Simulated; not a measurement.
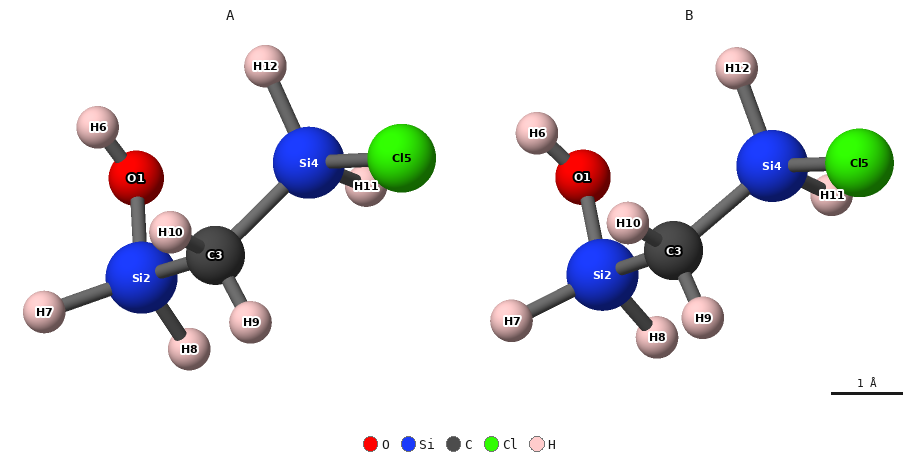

Two geometries of CH$_{7}$ClOSi$_{2}$, drawn at one scale. One is the start of a relaxation, the other its converged end. Style: ball-and-stick. Shown from a free direction.

Method: RKS PBE0-D4/def2-TZVP. Set-up: force threshold 0.005 eV/Å; at most 150 steps.

**Which of the two is the end point?**

Structure B is the relaxed one. The start comes from PBE-D4/def2-SVP. The energy falls by 1.65 kcal/mol in 14 geometry steps. The largest force component goes from 0.71 to 0.0025 eV/Å. H6 moves most after the best rigid fit: 0.29 Å. By element the largest moves are H 0.29 Å, O 0.18 Å, Si 0.08 Å, Cl 0.08 Å, C 0.07 Å. Near-neighbour distances that change, for instance: O1–Si2 1.691 → 1.650 Å, Si4–Cl5 2.093 → 2.065 Å, C3–Si4 1.883 → 1.858 Å, Si2–C3 1.892 → 1.869 Å. Among the angles between lasting bonds that change: Si2–O1–H6 115.7° → 118.5°.

Run time: the PBE0-D4/def2-TZVP relaxation behind this (12 atoms in its input) took 67 s on 4 threads of Arm Neoverse V2. Launch command: `dft run in.yaml --threads 4 --pin off --events-out ev --progress --plain --max-ram 10444MiB`. The host was shared with other jobs. The program was a development build.
